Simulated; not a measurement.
## Rh(111) + 3 layers Zn(0001) / 4.0 Å vacuum / Rh(111) under bias

Wanted: I(V), the biased transmission and the potential profile of Rh(111) + 3 layers Zn(0001) / 4.0 Å vacuum / Rh(111).

Program: an electronic-structure code. Level of theory: plane-wave DFT, PBE, PAW files; density and current solved under bias between two reservoirs (Landauer), atoms on ideal sites; PAW set soft_1. Results are calculated unless marked as measured.

## 1. The starting structure

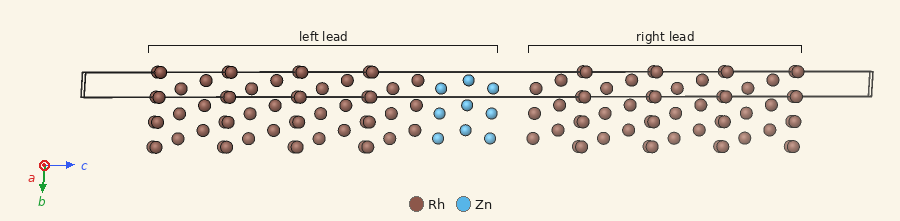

Start, viewed from the side, with the c axis across the page; rhodium brown, zinc blue. 1×3×1 cells are drawn. Some periodic images of atoms are drawn too.

The cell holds 27 atoms: 24 Rh and 3 Zn. Its edges and angles: a = 2.689 Å, b = 2.689 Å, c = 73.475 Å, α = 90.0°, β = 90.0°, γ = 120.0°. It derives from Rh and Zn. Regions: left lead, 15 atoms (12 Rh and 3 Zn); right lead, 12 atoms (12 Rh). Vacuum lies along c.

## 2. The bias sweep

The density is solved on a 8×8 mesh with one point along the slab's normal, since vacuum closes the cell; the transmission takes a finer 18×18 mesh, because tunnelling weighs small parts of the zone. The current is taken at 300 K, and the energy step of 0.036 eV resolves that Fermi function; the density is filled with the wider smearing of 0.1 eV, which the coarser mesh needs. The outer part of each lead acts as a reservoir. Both signs of the bias are run because the two electrodes differ.

Input file input.yaml:

```yaml
crystal:
  lattice:
    - [2.6891977995, 0.0, 0.0]
    - [-1.3445988998, 2.3289136102, 0.0]
    - [0.0, 0.0, 73.4754045736]
  atoms:
    - { symbol: Rh, position: [0.0, 0.0, 0.0952699756] }
    - { symbol: Rh, position: [0.3333333333, 0.6666666667, 0.1251537281] }
    - { symbol: Rh, position: [0.6666666667, 0.3333333333, 0.1550374807] }
    - { symbol: Rh, position: [0.0, 0.0, 0.1849212332] }
    - { symbol: Rh, position: [0.3333333333, 0.6666666667, 0.2148049858] }
    - { symbol: Rh, position: [0.6666666667, 0.3333333333, 0.2446887383] }
    - { symbol: Rh, position: [0.0, 0.0, 0.2745724909] }
    - { symbol: Rh, position: [0.3333333333, 0.6666666667, 0.3044562434] }
    - { symbol: Rh, position: [0.6666666667, 0.3333333333, 0.334339996] }
    - { symbol: Rh, position: [0.0, 0.0, 0.3642237485] }
    - { symbol: Rh, position: [0.3333333333, 0.6666666667, 0.3941075011] }
    - { symbol: Rh, position: [0.6666666667, 0.3333333333, 0.4239912536] }
    - { symbol: Zn, position: [0.3333333333, 0.6666666667, 0.455460256] }
    - { symbol: Zn, position: [0.6666666667, 0.3333333333, 0.4885145082] }
    - { symbol: Zn, position: [0.3333333333, 0.6666666667, 0.5215687603] }
    - { symbol: Rh, position: [0.3333333333, 0.6666666667, 0.5760087464] }
    - { symbol: Rh, position: [0.6666666667, 0.3333333333, 0.6058924989] }
    - { symbol: Rh, position: [0.0, 0.0, 0.6357762515] }
    - { symbol: Rh, position: [0.3333333333, 0.6666666667, 0.665660004] }
    - { symbol: Rh, position: [0.6666666667, 0.3333333333, 0.6955437566] }
    - { symbol: Rh, position: [0.0, 0.0, 0.7254275091] }
    - { symbol: Rh, position: [0.3333333333, 0.6666666667, 0.7553112617] }
    - { symbol: Rh, position: [0.6666666667, 0.3333333333, 0.7851950142] }
    - { symbol: Rh, position: [0.0, 0.0, 0.8150787668] }
    - { symbol: Rh, position: [0.3333333333, 0.6666666667, 0.8449625193] }
    - { symbol: Rh, position: [0.6666666667, 0.3333333333, 0.8748462719] }
    - { symbol: Rh, position: [0.0, 0.0, 0.9047300244] }
kpoints:
  mp_grid: { grid: [8, 8, 1] }
hamiltonian:
  xc: pbe
  pseudopotentials: { kind: paw, paw: { folder: soft_1 } }
scf:
  occupations: { method: fermi_dirac, width: 0.1 }
  max_iter: 80
output:
  current_voltage:
    leads: [[5, 6], [20, 21]]
    bias: [0.5, -0.5, 1.0, -1.0]
    kmesh: [18, 18]
    de: 0.036
    electrode_ends: [14, 15]
  write_potential: true
  write_density: true
  volumetric_format: npy
  elf: true
```

On the command line:

```
dft run input.yaml --threads 4 --pin off --max-ram 15360MiB --backend cpu --events-out ev --progress --plain --runs-dir out
```

Numbers of over 12 decimals in the logs are rounded to 6 here.

Log:

```text
Engine: dft, aarch64-unknown-linux-gnu
Pseudopotentials: kind: paw
Pseudopotential: Rh, paw, valence charge 17, recommended cutoff 420 eV (normal), soft_1/Rh.paw
Pseudopotential: Zn, paw, valence charge 12, recommended cutoff 420 eV (normal), soft_1/Zn.paw
Functional definition: PBE
  parameter kappa = 0.804
  parameter beta = 0.066725
  exchange = pbe_x(kappa = kappa, mu = beta*pi^2/3)
  correlation = pbe_c(beta = beta)
Crystal: 27 atoms, lattice volume = 460.170 Å³
Basis set: ecut = 420 eV, 9143 PW (Γ)
Bands: 267, of which v1, the nominal top of the filled ones, is band 222 counted from 1 (221 counted from 0)
Symmetry: 6 space group operations
Space group: P3m1 (ITA 156), of the structure as read, at distance tolerance 7.7e-5 Å
k-points: 10 of 64 (time reversal used)
Non-local potential: Rh, projectors of the file, l = 0: 3, l = 1: 2, l = 2: 2, l = 3: 1
Non-local potential: Zn, projectors of the file, l = 0: 2, l = 1: 2, l = 2: 3, l = 3: 1
PAW form: soft (Blöchl's): semilocal exchange-correlation on the pseudo side does not see the compensation charge
PAW one-centre angular grid: Rh, 590 points (default); XC on 64 Gauss nodes
PAW one-centre angular grid: Zn, 590 points (default); XC on 64 Gauss nodes
Initial wavefunctions: pseudopotential atomic-orbital guess
Functional: x = pbe(κ = 0.804, μ = 0.219515), c = pbe(β = 0.066725)
SCF iter   1: F=—  HF=-163637.506425 eV  |F-HF|=—  |Δ(HF+E_count)|=         —  Δρ=8.98e-2  dr2=1.74e2  ethr=3.10e-3  ⟨swp⟩=6.6  Hψ=9980  notcnv=0  defer=72
preconditioner: auto → LDOS  [metal: Δε(μ)=0.017 eV  Ē_g=6.614 eV  σ=0.100 eV  W_gap=0.04  n_scr=104 (ndim 8)  ℏωp=27.5 eV  f_vac=0.166  D(μ)=36.91/eV (n_scr^D=466)  β→1.0]
SCF iter   2: F=—  HF=-163641.550056 eV  |F-HF|=—  |Δ(HF+E_count)|=    4.04e0  Δρ=1.11e-1  dr2=6.23e1  ethr=3.10e-3  ⟨swp⟩=3.1  Hψ=6710  notcnv=0  defer=123
SCF iter   3: F=—  HF=-163625.691336 eV  |F-HF|=—  |Δ(HF+E_count)|=    1.59e1  Δρ=1.29e-2  dr2=1.58e0  ethr=3.10e-3  ⟨swp⟩=2.1  Hψ=5478  notcnv=0  defer=140
SCF iter   4: F=—  HF=-163625.515412 eV  |F-HF|=—  |Δ(HF+E_count)|=   1.76e-1  Δρ=5.93e-3  dr2=3.49e-1  ethr=3.55e-4  ⟨swp⟩=2.6  Hψ=4679  notcnv=0  defer=124
SCF iter   5: F=—  HF=-163625.491552 eV  |F-HF|=—  |Δ(HF+E_count)|=   2.39e-2  Δρ=1.63e-3  dr2=4.46e-2  ethr=7.86e-5  ⟨swp⟩=2.0  Hψ=3817  notcnv=0  defer=124
SCF iter   6: F=—  HF=-163625.495189 eV  |F-HF|=—  |Δ(HF+E_count)|=   3.64e-3  Δρ=1.11e-3  dr2=5.56e-3  ethr=1.00e-5  ⟨swp⟩=2.5  Hψ=4080  notcnv=0  defer=124
SCF iter   7: F=—  HF=-163625.494081 eV  |F-HF|=—  |Δ(HF+E_count)|=   1.11e-3  Δρ=1.42e-4  dr2=1.23e-3  ethr=1.25e-6  ⟨swp⟩=2.8  Hψ=3904  notcnv=0  defer=124
SCF iter   8: F=—  HF=-163625.494098 eV  |F-HF|=—  |Δ(HF+E_count)|=   1.64e-5  Δρ=6.18e-5  dr2=1.50e-4  ethr=2.78e-7  ⟨swp⟩=1.9  Hψ=3181  notcnv=0  defer=124
[...]
bias -1 V, iteration  7: dr2 5.98e-7 eV, mean Fermi level 16.2579 eV
bias -1 V, iteration  8: dr2 2.45e-7 eV, mean Fermi level 16.2579 eV
bias -1 V, iteration  9: dr2 3.65e-8 eV, mean Fermi level 16.2579 eV
transmission: 194 of 1924 steps passed
transmission: 386 of 1924 steps passed
[...]
transmission: 1924 of 1924 steps passed
WARN: The output density's exchange-correlation potential varies sharply where the density is thin. Do not read a vacuum level from v_tot or v_xc, or from such a field of the output density. On a cell that repeats whose density bears no net charge and no dipole along the vacuum's axis use v_es (v_loc + v_h of the components); under efield.dipole_correction with no amplitude use v_es + v_field, which holds any externa [...]
SCF converged after 12 iterations
Free energy (F): -163625.493851 eV
Harris-Foulkes:  -163625.493851 eV  (|F-HF|=2.42e-8)
Internal energy: -163624.198378 eV  (E = F + TS)
E sigma→0 (E₀):  -163624.846114 eV
Entropy (-TS):   -1.295473 eV (-47.980 meV/atom)
Fermi energy:    16.216931 eV
--- Per-component energies (eV) ---
  E_band       = -4193.896022
  E_kinetic    = 13336.151593
  E_local      = -720646.217921  (includes V_loc(G=0)·N_el)
  E_nonlocal   = 9612.965688
  E_hartree    = 353960.244511
  E_xc         = -5076.841828
  E_vxc        = -6228.474936  (∫ρ·V_xc dr)
  E_paw        = -92169.449487  (= ΣΔE_a)
  E_vpaw       = -8188.815583  (= ΣTr[D̂ρ^β])
  E_aug_tail   = 0.001120  (compensation charges beyond the density's cutoff)
  E_ewald      = 277358.947949
  E_smearing   = -1.295473  (= −TS)
  E_closure    = -0.000000  (closes the sum)
  Σ components = -163625.493851   (vs F -163625.493851, Δ=0.00e0)
--- Band table (eV; the first three rows and the last of 10) ---
  k-point 0: bands = [... 218 lower, 15.1975, 15.1977, 15.1977, 15.2500, 15.2500, 15.2713, 15.2713, 15.4124, ... 41 higher]
  k-point 1: bands = [... 218 lower, 14.9991, 15.0362, 15.0553, 15.1210, 15.1492, 15.2328, 15.2356, 15.2520, ... 41 higher]
  k-point 2: bands = [... 218 lower, 15.1881, 15.2452, 15.2471, 15.3235, 15.3386, 15.3802, 15.4658, 15.5074, ... 41 higher]
  k-point 9: bands = [... 218 lower, 16.3663, 16.4017, 16.4178, 16.5170, 16.5376, 16.5424, 16.5553, 16.6456, ... 41 higher]
--- Current–voltage curve ---
  leads      : [5, 6] from 7.00 to 31.15 and [20, 21] from 42.32 to 66.48 Å, reservoirs outside 22.37 and 51.11
  electrodes : end at 38.32 and 42.32 Å
  density    : 284 bands, filled at a thermal energy of 1.000e-1 eV; current at 300 K
  bias (V)   current (A)   every other point   every other energy   edges, levels   drop (V)   electrons moved   misfit (meV)   iterations
        +0      0.0000e0            0.0000e0             0.0000e0        0.0000e0     +0.000            0.00e0           27.5   8
      +0.5     7.1461e-6           7.5901e-6            7.1644e-6       3.7117e-8     +0.470           8.10e-3           29.6   11
      -0.5    -8.1490e-6          -8.2860e-6           -8.1395e-6       2.2174e-8     -0.471          -8.32e-3           26.5   8
        +1     1.3287e-5           1.3112e-5            1.3284e-5       8.5417e-9     +0.940           1.58e-2           29.7   10
        -1    -1.5290e-5          -1.6532e-5           -1.5351e-5       4.7426e-8     -0.939          -1.57e-2           26.1   9
  At 0 V the conductance is 1.6629e-5 S, 2.6552e14 S/m².
```

Wall time 15 min (4 threads of Arm Neoverse V2, shared host); peak memory 3.6 GiB; 51 min of CPU time.

This step gave:

```
free energy                               : -163625.4939 eV
energy at zero smearing                   : -163624.8461 eV
Fermi energy                              : 16.22 eV
conductance at 0 V                        : 2.66e14 S/m²
conductance at 0 V per cell               : 0.2146 G₀
current at 0.5 V                          : 7.15e-6 A
voltage drop at 0.5 V                     : 0.4695 V
current at -0.5 V                         : -8.15e-6 A
voltage drop at -0.5 V                    : -0.4710 V
current at 1 V                            : 1.33e-5 A
voltage drop at 1 V                       : 0.9397 V
current at -1 V                           : -1.53e-5 A
voltage drop at -1 V                      : -0.9388 V
cell area                                 : 6.263 Å²
I/V at the lowest positive bias, per cell : 0.1845 G₀
```

Cell area 6.263 Å². The current through one cell, I by bias:

```csv
bias (V),"current through one cell, I (μA)"
-1.000,-15.3
-0.500,-8.15
0.000,0
0.500,7.15
1.000,13.3
```

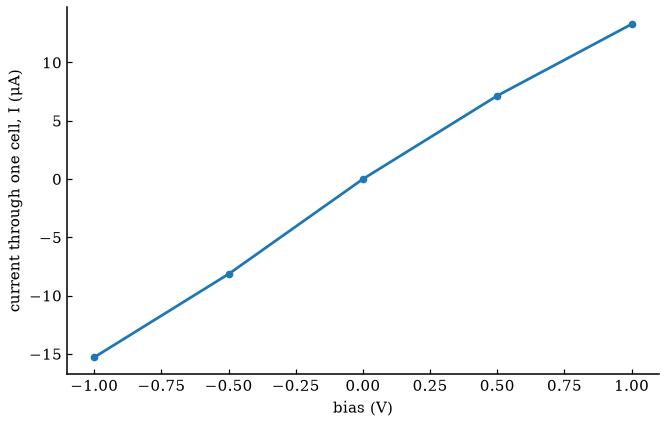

Current through one cell, I against bias.

Curves for up to five of the biases; the window between the two Fermi levels is ±V/2. Table of transmission per spin, zone mean by energy, zero at the mean Fermi level; read off at these points:

```
energy (eV)    0 V  0.5 V  -0.5 V    1 V   -1 V
     -0.792      -      -       -  0.227  0.174
     -0.648      -      -       -  0.216  0.185
     -0.504      -  0.187   0.229  0.217  0.177
     -0.360      -  0.189   0.172  0.215  0.184
     -0.252  0.206  0.201   0.205  0.195  0.212
     -0.216  0.202  0.171   0.234  0.199  0.198
     -0.144  0.216  0.182   0.229  0.173  0.185
     -0.072  0.191  0.185   0.210  0.183  0.188
      0.000  0.225  0.191   0.210  0.153  0.204
      0.036  0.225  0.186   0.197  0.143  0.207
      0.072  0.214  0.197   0.202  0.148  0.224
      0.180  0.204  0.162   0.203  0.142  0.221
      0.216  0.201  0.168   0.194  0.151  0.199
      0.360      -  0.157   0.222  0.131  0.191
      0.504      -  0.147   0.179  0.147  0.213
      0.648      -      -       -  0.157  0.202
      0.792      -      -       -  0.167  0.197
```

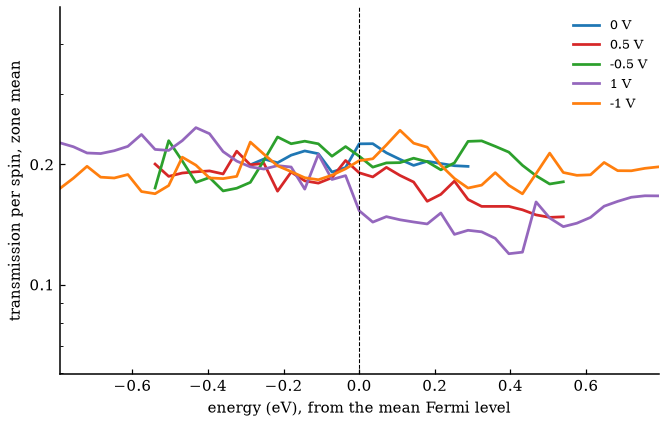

Transmission per spin, zone mean against energy.

Table of open channels of the leads at 0 V, zone mean by energy, zero at the Fermi level:

```csv
energy (eV),channels left,channels right
-0.288,1.74,1.74
-0.252,1.69,1.69
-0.216,1.69,1.69
-0.180,1.63,1.63
-0.144,1.63,1.63
-0.108,1.69,1.65
-0.072,1.65,1.65
-0.036,1.74,1.74
0.000,1.78,1.78
0.036,1.78,1.78
0.072,1.83,1.83
0.108,1.91,1.91
0.144,1.96,1.96
0.180,1.89,1.89
0.216,1.96,1.96
0.252,1.93,1.93
0.288,1.98,1.98
```

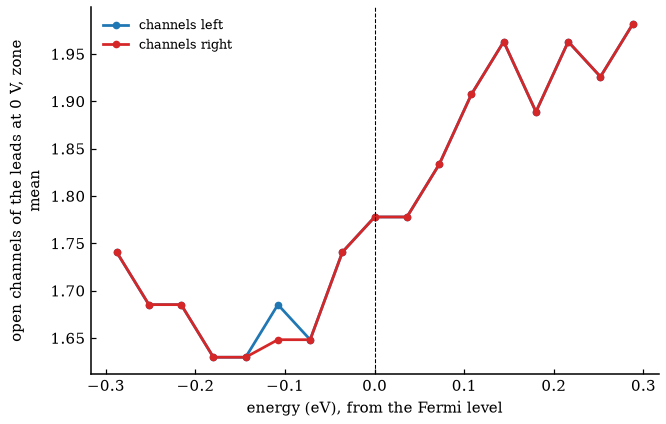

Open channels of the leads at 0 V, zone mean, plotted against energy.

The Hartree potential energy less that at 0 V, planar mean by z:

```csv
z (Å),0.5 V (eV),-0.5 V (eV),1 V (eV),-1 V (eV)
0,-0.0199,0.0167,-0.0359,0.0365
5,0.210,-0.208,0.420,-0.416
10,0.233,-0.230,0.464,-0.460
15,0.225,-0.223,0.450,-0.447
20,0.226,-0.223,0.447,-0.445
25,0.220,-0.217,0.434,-0.436
30,0.209,-0.207,0.404,-0.413
35,0.157,-0.191,0.345,-0.376
40,0.00260,3.4e-4,0.0259,0.0269
45,-0.252,0.257,-0.507,0.508
50,-0.245,0.250,-0.495,0.495
55,-0.255,0.258,-0.513,0.514
60,-0.265,0.267,-0.532,0.534
65,-0.266,0.269,-0.534,0.537
70,-0.182,0.180,-0.359,0.361
```

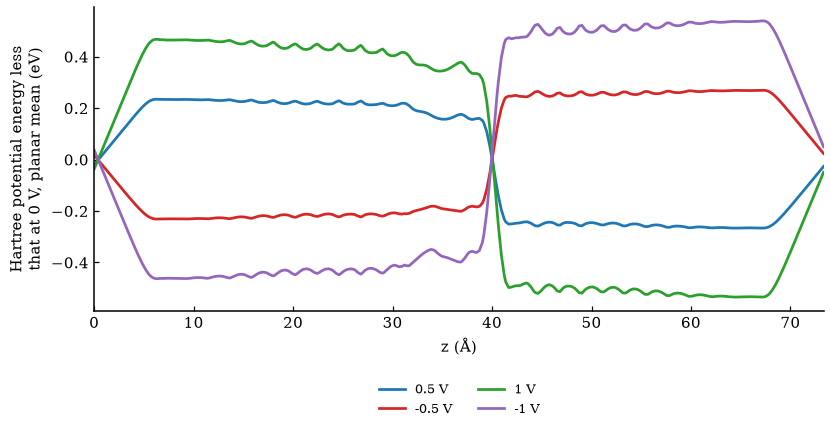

Hartree potential energy less that at 0 V, planar mean against z.

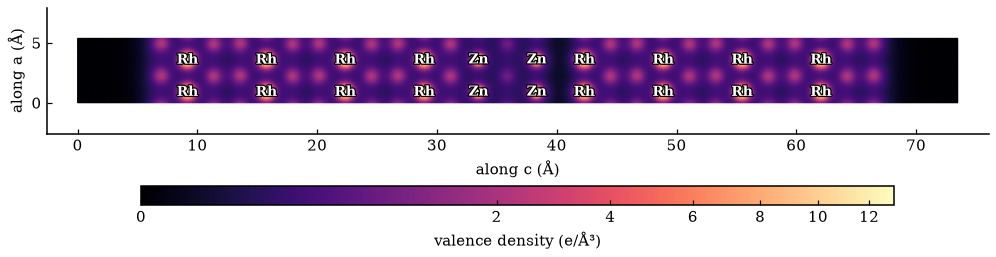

Valence density in the ca plane at fractional y = 0.667, with atoms of Rh and Zn within 0.2 Å of it. It is the smooth field of the valence electrons, not physical close to the nuclei. The colour scale is stretched toward low values.

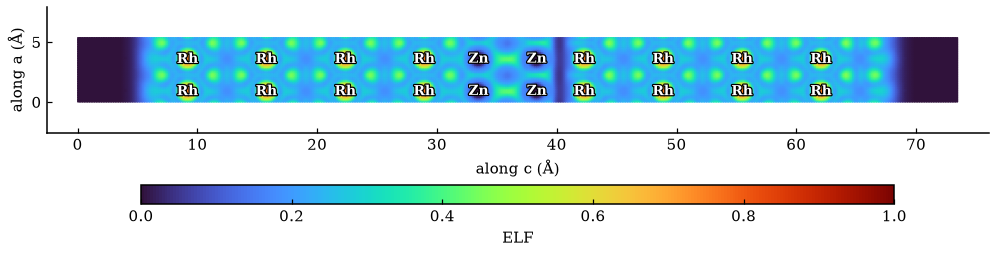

ELF in the ca plane at fractional y = 0.667, with atoms of Rh and Zn within 0.2 Å of it. It is the smooth field of the valence electrons, not physical close to the nuclei.

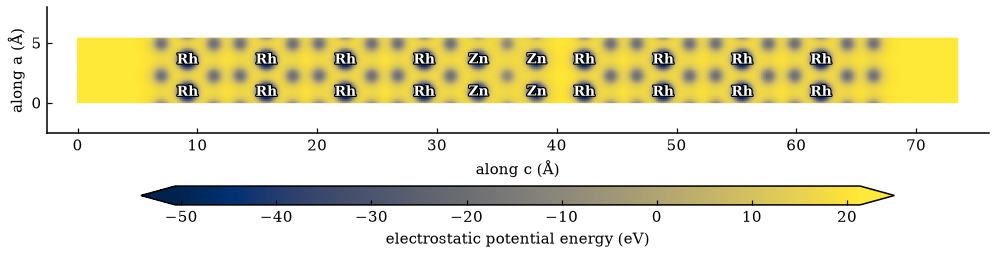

Electrostatic potential energy in the ca plane at fractional y = 0.667, with atoms of Rh and Zn within 0.2 Å of it. With pseudopotentials it is smooth inside the atoms' cores, unlike the true potential.

The biased cycles converged, and the potential of a lead differs from one period to the next by at most 30 meV, within some hundredths of an eV as wanted.

By hand: at 1 V the transmission averages 0.172 per spin between −V/2 and V/2, so I ≈ G0 T V = 7.748×10⁻⁵ S × 0.172 × 1 V = 1.3e-5 A, against 1.3e-5 A from the program's sum.

## 3. Slope of the curve

This step: plane-wave DFT, PBE, PAW files; density and current solved under bias between two reservoirs (Landauer), differences of the sweep; PAW set soft_1.

Table of dI/dV by differences by bias:

```csv
bias (V),dI/dV by differences (G0 a cell)
-0.750,0.184
-0.250,0.210
0.250,0.184
0.750,0.159
```

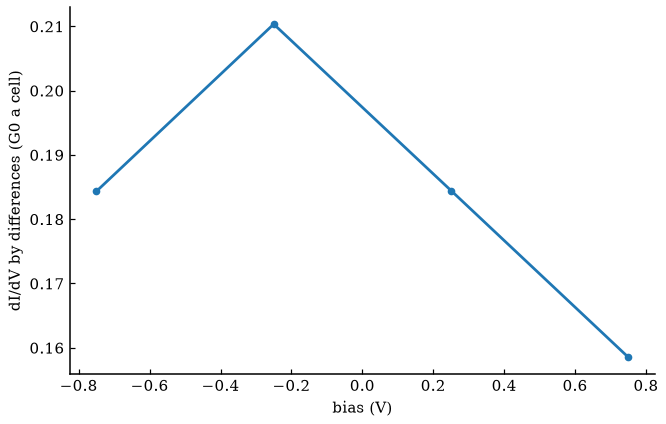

dI/dV by differences, plotted against bias.

Rectification, by row:

```csv
|V| (V),I(+V) / |I(-V)|
0.5,0.8769
1,0.869
```

## 4. Summary of results

| Property | Result |
| --- | --- |
| conductance at 0 V | 2.7e14 S/m² |
| current density at -1 V | -2.44e14 A/m² |
| current density at -0.5 V | -1.30e14 A/m² |
| current density at 0.5 V | 1.14e14 A/m² |
| current density at 1 V | 2.12e14 A/m² |
| voltage drop at 1 V | 0.940 V |

**Reading.** The junction passes 2.1e14 A/m² at 1 V and has a conductance of 2.7e14 S/m² at 0 V. With 0.21 G0 per surface cell the junction lies between tunnelling and contact. 94.0 % of the bias falls between the cuts in the two leads at 1 V, the rest at the reservoirs. From 0.5 to 1 V in size, I/V changes by a factor of 0.93 on the positive branch (near linear) and 0.94 on the negative one (near linear). At ±1 V the current is 1.2 times larger when the upper lead has the higher Fermi level, and the half mesh gives the same sense (1.3). On every other k-point the current differs by up to 8.1 % (at -1 V), a sign, though no proof, that the mesh serves. Zn(0001) is stretched by 0.92 % in plane to fit Rh(111), at its own atomic volume.

[Logs are printed without paths, hosts, clocks, repeated set-up lines and the standing remarks that a program may print on its own settings, such as how far it seeks lower states.]

[Hosts, paths, dates, database ids (printed as entryN), source tags and the programs' standing remarks are cut or masked in the printed files.]
